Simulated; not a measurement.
## Geometry relaxation, with input and output: AlGeH₅OF₂

- system: AlGeH₅OF₂
- method: RKS BHLYP/def2-SVP

The input holds or restrains some coordinates. It belongs to a series of runs on one base structure; here: pulled along the bonds that form and break, towards end B. Figures and captions count atoms from 1; the log counts them from 0 in places.

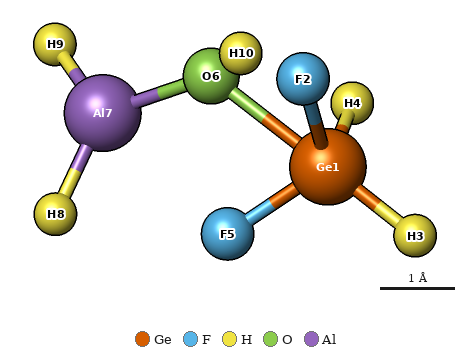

Figure 1. The input geometry (ball-and-stick view, seen at a tilt; atoms are numbered from 1 in the order of the input). Sticks mark near contacts.

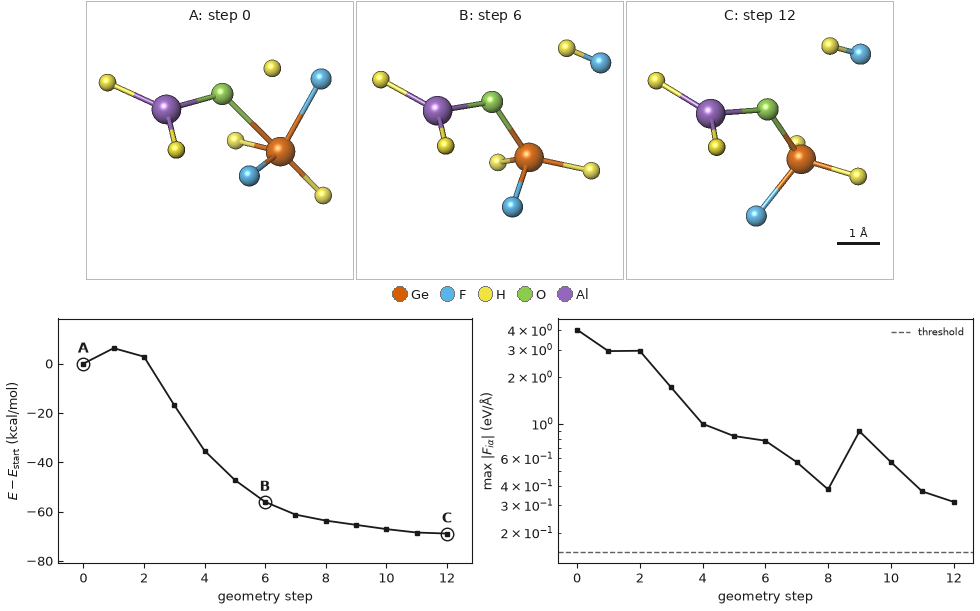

Figure 2. Frames of the restrained relaxation (ball-and-stick view, seen at a tilt) above the curves, on which the letters mark them (the first geometry is step 0 here and step 1 in the log).

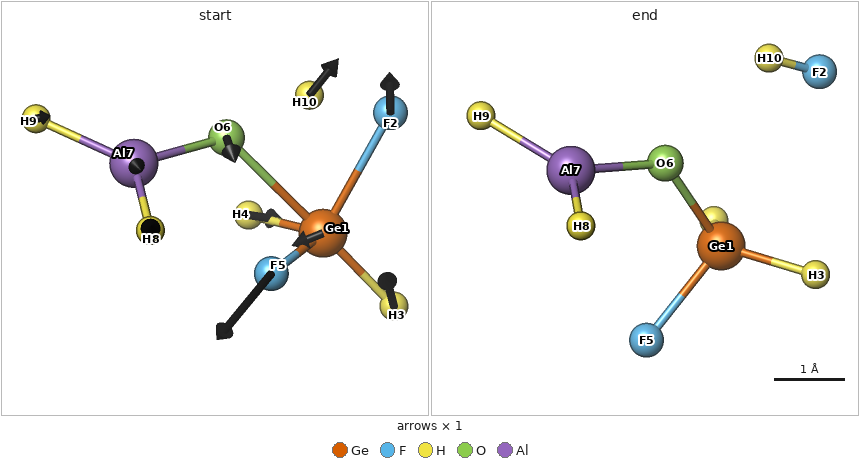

Figure 3. Before (left) and after (right) the restrained relaxation, at one scale (ball-and-stick view, seen at a tilt). The black arrows give the displacements, at true length. The largest move after the best rigid fit is that of F5, 1.67 Å. Largest moves by element: F 1.67 Å, H 1.18 Å, O 0.52 Å, Ge 0.49 Å, Al 0.31 Å. Distances before and after: Ge1–F2 2.030 → 2.879 Å, Ge1–O6 2.070 → 1.761 Å, F2–H10 1.223 → 0.919 Å, Ge1–F5 1.679 → 1.745 Å. New bonds form: F2–H10 (1.22 → 0.92 Å). Bonds break: Ge1–F2 (2.03 → 2.88 Å). Among the angles that change: H3–Ge1–O6 178.9° → 112.6°, H4–Ge1–O6 70.0° → 111.4°, F5–Ge1–O6 70.0° → 99.3°. The energy falls by 68.9 kcal/mol in 12 geometry steps. The largest force component goes from 4 to 0.32 eV/Å. (Atoms are counted from 1 in the order of the input.)

The input that produced these results follows, with the program's output.

## The input
```yaml
crystal:
  periodic: [false, false, false]
  atoms:
    - { symbol: Ge, position_ang: [0.0, 0.0, 0.0] }
    - { symbol: F, position_ang: [0.0, 0.0, 2.03] }
    - { symbol: H, position_ang: [1.4616, 0.0, -0.5162] }
    - { symbol: H, position_ang: [-0.73, 1.2648, -0.5162] }
    - { symbol: F, position_ang: [-0.7913, -1.3709, -0.5594] }
    - { symbol: O, position_ang: [-1.9644, 0.0, 0.6527] }
    - { symbol: Al, position_ang: [-3.2781, -0.9643, -0.0632] }
    - { symbol: H, position_ang: [-3.009, -2.4314, -0.5204] }
    - { symbol: H, position_ang: [-4.6987, -0.3425, -0.2335] }
    - { symbol: H, position_ang: [-1.1899, 0.0, 1.7453] }
basis:
  gaussian: { orbitals: def2-SVP }
hamiltonian:
  xc: { name: BHLYP }
relax:
  f_tol: 0.15
  max_steps: 25
  restrain:
    - { distance: [0, 5], at: 1.77, k: 30.0 }
    - { distance: [9, 1], at: 0.92, k: 30.0 }
    - { distance: [0, 1], at: 2.88, k: 30.0 }
    - { distance: [9, 5], at: 2.21, k: 30.0 }
```

Run as:
```bash
dft run input.yaml --threads 4 --pin off --max-ram 5120MiB --backend cpu --events-out ev --progress --plain --runs-dir out
```

## Output
```
The last accepted step is kept in [file] (removed where the run ends without a failure and the disk answers)
Engine: dft, aarch64-unknown-linux-gnu
Functional definition: BHLYP
  parameter a = 0.5
  exchange = (1 - a)*b88_x + a*exact_x
  correlation = lyp_c
1203 factors; integrals over basis functions are off by at most 4.8e-4 eV
mean field evaluation 1: about -70652.3441 eV, gradient 5.9e1 eV
mean field evaluation 2: about -70646.7284 eV, gradient 8.1e1 eV
mean field evaluation 4: about -70658.3506 eV, gradient 3.8e0 eV
mean field evaluation 8: about -70658.4201 eV, gradient 8.3e-2 eV
mean field evaluation 16: about -70658.4202 eV, gradient 5.7e-5 eV
mean field -70658.42016408 eV, -2596.6490470325 hartree, gradient 5.7e-5 eV, S^2 0.000000; 0 other end points of the search recorded, 0 dependent functions left out
the calculation of the forces begins
reference -70658.42035539 eV, -2596.6490540633 hartree; 38, 38 occupied and 79, 79 virtual orbitals, 1203 factors
relax step   1: F+E_penalty+E_count = -70658.42016408 eV  Δ(F+E_penalty+E_count) = +0.000e0 eV  max|allowed force component| = 4.025e0 eV/Å  E_restraint = 24.94176336 eV  max|allowed force component, restraints' pulls added| = 2.259e1 eV/Å  Δτ_max = 0.0000 Å  (27 SCF iters, accepted)
  distance Ge 0 - O 5 = 2.0700 Å
  distance H 9 - F 1 = 1.2235 Å
  distance Ge 0 - F 1 = 2.0300 Å
  distance H 9 - O 5 = 1.3393 Å
these checks for a lower state are left out or cut short: starts, cluster_reference, orbital_swaps, neighbouring_geometries, increment
1203 factors; integrals over basis functions are off by at most 4.7e-4 eV
mean field -70658.14773462 eV, -2596.6390354347 hartree, gradient 1.2e-5 eV, S^2 0.000000; 0 other end points of the search recorded, 0 dependent functions left out
[... from here on the field's lines of each further geometry are left out, up to the last ...]
relax step   2: F+E_penalty+E_count = -70658.14773462 eV  Δ(F+E_penalty+E_count) = +2.724e-1 eV  max|allowed force component| = 2.930e0 eV/Å  E_restraint = 10.36436666 eV  max|allowed force component, restraints' pulls added| = 1.609e1 eV/Å  Δτ_max = 0.1947 Å  (39 SCF iters, accepted)
relax step   3: F+E_penalty+E_count = -70658.29654290 eV  Δ(F+E_penalty+E_count) = -1.488e-1 eV  max|allowed force component| = 2.944e0 eV/Å  E_restraint = 2.72332355 eV  max|allowed force component, restraints' pulls added| = 8.363e0 eV/Å  Δτ_max = 0.1948 Å  (32 SCF iters, accepted)
relax step   4: F+E_penalty+E_count = -70659.14931591 eV  Δ(F+E_penalty+E_count) = -8.528e-1 eV  max|allowed force component| = 1.714e0 eV/Å  E_restraint = 0.09919373 eV  max|allowed force component, restraints' pulls added| = 1.391e0 eV/Å  Δτ_max = 0.1942 Å  (33 SCF iters, accepted)
relax step   5: F+E_penalty+E_count = -70659.95040606 eV  Δ(F+E_penalty+E_count) = -8.011e-1 eV  max|allowed force component| = 1.001e0 eV/Å  E_restraint = 0.00964781 eV  max|allowed force component, restraints' pulls added| = 9.424e-1 eV/Å  Δτ_max = 0.1932 Å  (31 SCF iters, accepted)
relax step   6: F+E_penalty+E_count = -70660.46494040 eV  Δ(F+E_penalty+E_count) = -5.145e-1 eV  max|allowed force component| = 8.346e-1 eV/Å  E_restraint = 0.00418639 eV  max|allowed force component, restraints' pulls added| = 8.346e-1 eV/Å  Δτ_max = 0.1951 Å  (31 SCF iters, accepted)
relax step   7: F+E_penalty+E_count = -70660.85010821 eV  Δ(F+E_penalty+E_count) = -3.852e-1 eV  max|allowed force component| = 7.789e-1 eV/Å  E_restraint = 0.00442319 eV  max|allowed force component, restraints' pulls added| = 7.789e-1 eV/Å  Δτ_max = 0.1950 Å  (31 SCF iters, accepted)
relax step   8: F+E_penalty+E_count = -70661.07328306 eV  Δ(F+E_penalty+E_count) = -2.232e-1 eV  max|allowed force component| = 5.677e-1 eV/Å  E_restraint = 0.00358496 eV  max|allowed force component, restraints' pulls added| = 5.677e-1 eV/Å  Δτ_max = 0.1948 Å  (31 SCF iters, accepted)
relax step   9: F+E_penalty+E_count = -70661.17909235 eV  Δ(F+E_penalty+E_count) = -1.058e-1 eV  max|allowed force component| = 3.791e-1 eV/Å  E_restraint = 0.00309980 eV  max|allowed force component, restraints' pulls added| = 3.791e-1 eV/Å  Δτ_max = 0.2000 Å  (31 SCF iters, accepted)
relax step  10: F+E_penalty+E_count = -70661.25378849 eV  Δ(F+E_penalty+E_count) = -7.470e-2 eV  max|allowed force component| = 8.954e-1 eV/Å  E_restraint = 0.00880444 eV  max|allowed force component, restraints' pulls added| = 1.361e0 eV/Å  Δτ_max = 0.1947 Å  (31 SCF iters, accepted)
relax step  11: F+E_penalty+E_count = -70661.32851296 eV  Δ(F+E_penalty+E_count) = -7.472e-2 eV  max|allowed force component| = 5.683e-1 eV/Å  E_restraint = 0.00444125 eV  max|allowed force component, restraints' pulls added| = 7.200e-1 eV/Å  Δτ_max = 0.1950 Å  (31 SCF iters, accepted)
relax step  12: F+E_penalty+E_count = -70661.38865968 eV  Δ(F+E_penalty+E_count) = -6.015e-2 eV  max|allowed force component| = 3.677e-1 eV/Å  E_restraint = 0.00180844 eV  max|allowed force component, restraints' pulls added| = 3.246e-1 eV/Å  Δτ_max = 0.2000 Å  (30 SCF iters, accepted)
the calculation of the forces begins
reference -70661.40711808 eV, -2596.7588155673 hartree; 38, 38 occupied and 79, 79 virtual orbitals, 1203 factors
relax step  13: F+E_penalty+E_count = -70661.40692566 eV  Δ(F+E_penalty+E_count) = -1.827e-2 eV  max|allowed force component| = 3.153e-1 eV/Å  E_restraint = 0.00282804 eV  max|allowed force component, restraints' pulls added| = 6.779e-2 eV/Å  Δτ_max = 0.1994 Å  (31 SCF iters, accepted)
  distance Ge 0 - O 5 = 1.7607 Å
  distance H 9 - F 1 = 0.9190 Å
  distance Ge 0 - F 1 = 2.8786 Å
  distance H 9 - O 5 = 2.2000 Å
1203 factors; integrals over basis functions are off by at most 5.4e-4 eV
mean field -70661.40692566 eV, -2596.7588084962 hartree, gradient 8.4e-6 eV, S^2 0.000000; 1 other end points of the search recorded, 0 dependent functions left out
the calculation of the forces begins
reference -70661.40711808 eV, -2596.7588155673 hartree; 38, 38 occupied and 79, 79 virtual orbitals, 1203 factors
Total energy: -70661.40711808 eV, -2596.7588155673 hartree
Atom 0 at    -0.316664    -0.058971    -0.383745 Å, force    -0.188045     0.008100     0.158344 eV/Å
Atom 1 at    -0.103922     0.725487     2.377764 Å, force    -0.006491    -0.006439    -0.048982 eV/Å
Atom 2 at     0.856318    -0.907566     0.072344 Å, force    -0.016175    -0.009079    -0.006063 eV/Å
Atom 3 at    -0.114680     1.444247    -0.499482 Å, force    -0.008158    -0.064131    -0.000490 eV/Å
Atom 4 at    -0.757892    -0.622281    -1.975179 Å, force     0.019830     0.014851    -0.011543 eV/Å
Atom 5 at    -1.804245    -0.444023     0.475870 Å, force     0.315300     0.186922     0.146682 eV/Å
Atom 6 at    -3.242897    -1.239519    -0.009623 Å, force    -0.037365    -0.049509    -0.067793 eV/Å
Atom 7 at    -3.196699    -2.789716    -0.266946 Å, force    -0.013646     0.059387     0.023409 eV/Å
Atom 8 at    -4.550673    -0.371228    -0.090673 Å, force     0.030741    -0.037437     0.021568 eV/Å
Atom 9 at    -0.968446     0.419269     2.318770 Å, force    -0.095992    -0.102666    -0.215134 eV/Å
Dipole moment:    -0.096808     0.021983     0.228444 e Å
```

## Trajectory as extended XYZ (Å, eV, eV/Å), 13 frames, from step=1 to step=13
```
10
Properties=species:S:1:pos:R:3:forces:R:3 step=1 energy=-70658.42016
Ge    0.0000    0.0000    0.0000   -1.3892   2.9000   0.3635
F     0.0000    0.0000    2.0300   -0.6092  -0.0485  -1.9571
H     1.4616    0.0000   -0.5162   -0.0432  -0.6280   0.9029
H    -0.7300    1.2648   -0.5162    1.3004   0.2130  -0.1688
F    -0.7913   -1.3709   -0.5594    1.4902  -3.0581  -2.1278
O    -1.9644    0.0000    0.6527   -0.4170   0.1008   4.0252
Al   -3.2781   -0.9643   -0.0632    1.3667   0.4811   0.7798
H    -3.0090   -2.4314   -0.5204   -0.2523  -0.1754   0.0564
H    -4.6987   -0.3425   -0.2335   -0.0801   0.2617   0.0102
H    -1.1899    0.0000    1.7453   -1.3662  -0.0465  -1.8844
10
Properties=species:S:1:pos:R:3:forces:R:3 step=2 energy=-70658.14774
Ge   -0.0933    0.0338   -0.1430   -1.1773   0.9546   0.8260
F    -0.0290    0.0006    2.1995   -2.9299   0.0471  -2.0134
H     1.4498   -0.0109   -0.5004   -0.6707  -0.4900   0.9807
H    -0.7245    1.2932   -0.5373    0.5768   1.6047  -1.0228
F    -0.7717   -1.4337   -0.6089    1.6190  -2.7280  -2.1126
O    -1.9706    0.0168    0.5297    0.0730   0.2758   2.7317
Al   -3.2787   -0.9717   -0.0650    0.9059   0.4217   0.2941
H    -3.0140   -2.4362   -0.5199   -0.2695  -0.2762   0.0810
H    -4.6991   -0.3379   -0.2335   -0.0950   0.1766   0.0802
H    -1.0687    0.0017    1.8977    1.9678   0.0137   0.1552
10
Properties=species:S:1:pos:R:3:forces:R:3 step=3 energy=-70658.29654
Ge   -0.1779    0.0456   -0.2589   -0.3395   0.2805   1.0611
F    -0.0702   -0.0040    2.3264    0.7353   0.0237  -0.3908
H     1.4309   -0.0175   -0.4834   -1.2365  -0.3884   0.9054
H    -0.7223    1.3289   -0.5624    0.2935   2.5037  -1.5166
F    -0.7490   -1.4810   -0.6444    1.4903  -2.9442  -2.1723
O    -1.9708    0.0332    0.4086    0.2874   0.5084   2.2267
Al   -3.2743   -0.9708   -0.0679    0.3076   0.1188  -0.1284
H    -3.0184   -2.4407   -0.5174   -0.2721  -0.2708   0.1348
H    -4.7003   -0.3363   -0.2315   -0.0594   0.1260   0.1458
H    -0.9473   -0.0018    2.0500   -1.2065   0.0424  -0.2659
10
Properties=species:S:1:pos:R:3:forces:R:3 step=4 energy=-70659.14932
Ge   -0.2832    0.0621   -0.3489    0.0004  -0.4979   0.5584
F    -0.0325   -0.0105    2.4684    0.6736   0.0234  -0.2096
H     1.3337   -0.0392   -0.4185   -1.2572  -0.1685   0.8063
H    -0.6888    1.4402   -0.6885    0.4579   1.2610  -1.3851
F    -0.6555   -1.5797   -0.7773    0.8918  -0.3845  -1.2747
O    -1.9604    0.0432    0.3452    0.6624   0.1016   1.7136
Al   -3.2612   -0.9643   -0.0863   -0.3360  -0.3934  -0.3142
H    -3.0399   -2.4569   -0.5005   -0.1903  -0.0987   0.1775
H    -4.6988   -0.3296   -0.2156    0.0897   0.1179   0.1625
H    -0.9132   -0.0096    2.2411   -0.9922   0.0391  -0.2346
10
Properties=species:S:1:pos:R:3:forces:R:3 step=5 energy=-70659.95041
Ge   -0.3416    0.0764   -0.3621    0.1253  -0.2391   0.1475
F    -0.0034   -0.0060    2.4920   -0.5133   0.0483  -0.2946
H     1.2226   -0.0616   -0.2972   -0.7144   0.0217   0.8639
H    -0.6156    1.4993   -0.8571    0.1585  -0.0655  -0.8574
F    -0.5727   -1.5644   -0.9512    0.1622   0.4453  -0.9424
O    -1.9457   -0.0125    0.4138    0.7002   0.0336   1.0007
Al   -3.2653   -0.9812   -0.0980   -0.2080  -0.2576  -0.0501
H    -3.0708   -2.4830   -0.4767   -0.1063  -0.0884   0.1056
H    -4.6875   -0.3090   -0.1942    0.1208   0.1021   0.0958
H    -0.9200   -0.0023    2.3497    0.2749  -0.0004  -0.0691
10
Properties=species:S:1:pos:R:3:forces:R:3 step=6 energy=-70660.46494
Ge   -0.3594    0.0732   -0.3686    0.0352  -0.0847  -0.3110
F     0.0009    0.0071    2.4862   -0.1857   0.0432  -0.0624
H     1.1604   -0.0632   -0.1322   -0.4984  -0.0277   0.7343
H    -0.5912    1.4779   -0.9918    0.1141  -0.5322  -0.4875
F    -0.5670   -1.5070   -1.1376    0.0490   0.8346  -0.5500
O    -1.9184   -0.0461    0.4601    0.4207  -0.1629   0.6489
Al   -3.2583   -0.9949   -0.0816   -0.0054  -0.0646   0.0234
H    -3.0854   -2.5003   -0.4524   -0.0683  -0.0893   0.1133
H    -4.6639   -0.2902   -0.1742    0.1168   0.0831   0.0837
H    -0.9175   -0.0008    2.4113    0.0218   0.0005  -0.1927
10
Properties=species:S:1:pos:R:3:forces:R:3 step=7 energy=-70660.85011
Ge   -0.3665    0.0834   -0.3720   -0.1316  -0.2999  -0.5011
F     0.0121    0.0183    2.4846   -0.1226   0.0572   0.0924
H     1.0985   -0.0800    0.0348   -0.3966  -0.0067   0.5073
H    -0.5797    1.4199   -1.1126    0.1098  -0.3581  -0.2227
F    -0.5695   -1.4063   -1.3046    0.0393   0.7789  -0.2284
O    -1.8981   -0.0817    0.4933    0.3513  -0.1690   0.3416
Al   -3.2508   -1.0083   -0.0742    0.1019   0.0334   0.1087
H    -3.0990   -2.5215   -0.4230   -0.0402  -0.0784   0.0949
H    -4.6397   -0.2725   -0.1553    0.0969   0.0592   0.0469
H    -0.9071    0.0045    2.4480   -0.0082  -0.0165  -0.2396
10
Properties=species:S:1:pos:R:3:forces:R:3 step=8 energy=-70661.07328
Ge   -0.3745    0.0806   -0.3950   -0.0418  -0.3571  -0.3523
F     0.0160    0.0529    2.4663   -0.0589   0.0641   0.2720
H     1.0184   -0.1006    0.1947   -0.3289  -0.0776   0.1447
H    -0.5394    1.3772   -1.1825    0.0447  -0.0441  -0.1237
F    -0.5768   -1.3038   -1.4701    0.0619   0.5677   0.0468
O    -1.8770   -0.1205    0.5053    0.2555  -0.1667   0.0944
Al   -3.2429   -1.0277   -0.0531    0.0583   0.0662   0.0758
H    -3.1117   -2.5488   -0.3814   -0.0230  -0.0619   0.0915
H    -4.6105   -0.2555   -0.1370    0.0613   0.0202   0.0329
H    -0.9013    0.0020    2.4719   -0.0290  -0.0106  -0.2821
10
Properties=species:S:1:pos:R:3:forces:R:3 step=9 energy=-70661.17909
Ge   -0.3698    0.0732   -0.4042   -0.0905  -0.3396  -0.2629
F     0.0057    0.1532    2.4570   -0.0419   0.1039   0.2723
H     0.9674   -0.2447    0.2352   -0.1699  -0.0804   0.0592
H    -0.4537    1.4238   -1.1016    0.0084   0.0339  -0.0355
F    -0.6096   -1.1757   -1.6202    0.0164   0.3791   0.0577
O    -1.8675   -0.1757    0.4891    0.3277  -0.0225   0.0869
Al   -3.2424   -1.0670   -0.0456   -0.0175  -0.0282   0.0421
H    -3.1288   -2.6065   -0.3002   -0.0179  -0.0261   0.0604
H    -4.5944   -0.2724   -0.1467    0.0351   0.0050   0.0017
H    -0.9066    0.0476    2.4564   -0.0498  -0.0250  -0.2820
10
Properties=species:S:1:pos:R:3:forces:R:3 step=10 energy=-70661.25379
Ge   -0.3554    0.0504   -0.4070   -0.2736  -0.1782  -0.4413
F    -0.0094    0.3212    2.4560   -0.8954  -0.1787   0.1633
H     0.9328   -0.3997    0.2563   -0.1466  -0.0767  -0.0569
H    -0.3872    1.4631   -1.0023    0.0656  -0.1598   0.1339
F    -0.6476   -1.0467   -1.7610    0.0876   0.3896   0.3305
O    -1.8544   -0.2350    0.4737    0.4092  -0.0082   0.1225
Al   -3.2453   -1.1053   -0.0375   -0.0487  -0.0476  -0.0122
H    -3.1517   -2.6567   -0.2365   -0.0190  -0.0010   0.0415
H    -4.5789   -0.2844   -0.1629    0.0231  -0.0167  -0.0070
H    -0.9028    0.0489    2.4404    0.7977   0.2774  -0.2743
10
Properties=species:S:1:pos:R:3:forces:R:3 step=11 energy=-70661.32851
Ge   -0.3522    0.0214   -0.3966   -0.2861  -0.3133  -0.4411
F    -0.0264    0.4965    2.4392   -0.4779  -0.1372   0.0250
H     0.8953   -0.5827    0.2244   -0.1139  -0.0407  -0.0763
H    -0.2978    1.4857   -0.8306    0.0111  -0.1259   0.1078
F    -0.6918   -0.8981   -1.8757    0.1008   0.4073   0.5683
O    -1.8431   -0.3209    0.4790    0.4390   0.0862   0.0275
Al   -3.2497   -1.1556   -0.0478   -0.0424  -0.0530   0.0767
H    -3.1858   -2.7135   -0.2068   -0.0085   0.0033  -0.0102
H    -4.5683   -0.3128   -0.1794    0.0262  -0.0097  -0.0389
H    -0.8800    0.1356    2.4132    0.3516   0.1829  -0.2387
10
Properties=species:S:1:pos:R:3:forces:R:3 step=12 energy=-70661.38866
Ge   -0.3459   -0.0130   -0.3937   -0.1619   0.0746   0.3677
F    -0.0423    0.6197    2.4024   -0.1243  -0.0286  -0.0252
H     0.8681   -0.7395    0.1504   -0.0041  -0.0581  -0.0611
H    -0.2289    1.4816   -0.6428    0.0116  -0.0065   0.0259
F    -0.7467   -0.7277   -1.9286   -0.0335  -0.0650  -0.1650
O    -1.8196   -0.4009    0.4900    0.2552   0.0551   0.0620
Al   -3.2459   -1.2097   -0.0305    0.0454   0.0555   0.0234
H    -3.2228   -2.7705   -0.1695    0.0046  -0.0084   0.0092
H    -4.5313   -0.3322   -0.2356    0.0079  -0.0161  -0.0030
H    -0.8845    0.2480    2.3770   -0.0010  -0.0024  -0.2339
10
Properties=species:S:1:pos:R:3:forces:R:3 step=13 energy=-70661.40693
Ge   -0.3167   -0.0590   -0.3837   -0.1880   0.0081   0.1583
F    -0.1039    0.7255    2.3778   -0.0065  -0.0064  -0.0490
H     0.8563   -0.9076    0.0723   -0.0162  -0.0091  -0.0061
H    -0.1147    1.4442   -0.4995   -0.0082  -0.0641  -0.0005
F    -0.7579   -0.6223   -1.9752    0.0198   0.0149  -0.0115
O    -1.8042   -0.4440    0.4759    0.3153   0.1869   0.1467
Al   -3.2429   -1.2395   -0.0096   -0.0374  -0.0495  -0.0678
H    -3.1967   -2.7897   -0.2669   -0.0136   0.0594   0.0234
H    -4.5507   -0.3712   -0.0907    0.0307  -0.0374   0.0216
H    -0.9684    0.4193    2.3188   -0.0960  -0.1027  -0.2151
```

## Results in brief

| quantity | value |
| --- | --- |
| outcome | converged under the restraints of the input |
| total energy | −70661.4071 eV |
| mean-field energy | −70661.4071 eV |
| largest force (length of the vector) at the end, held atoms and coordinates included | 0.395 eV/Å |
| hardware | 4 threads of Arm Neoverse V2, 24 GiB of memory available, shared host |
| wall time | 28 s (CPU time 1.7 min) |
| peak memory | 0.3 GiB |
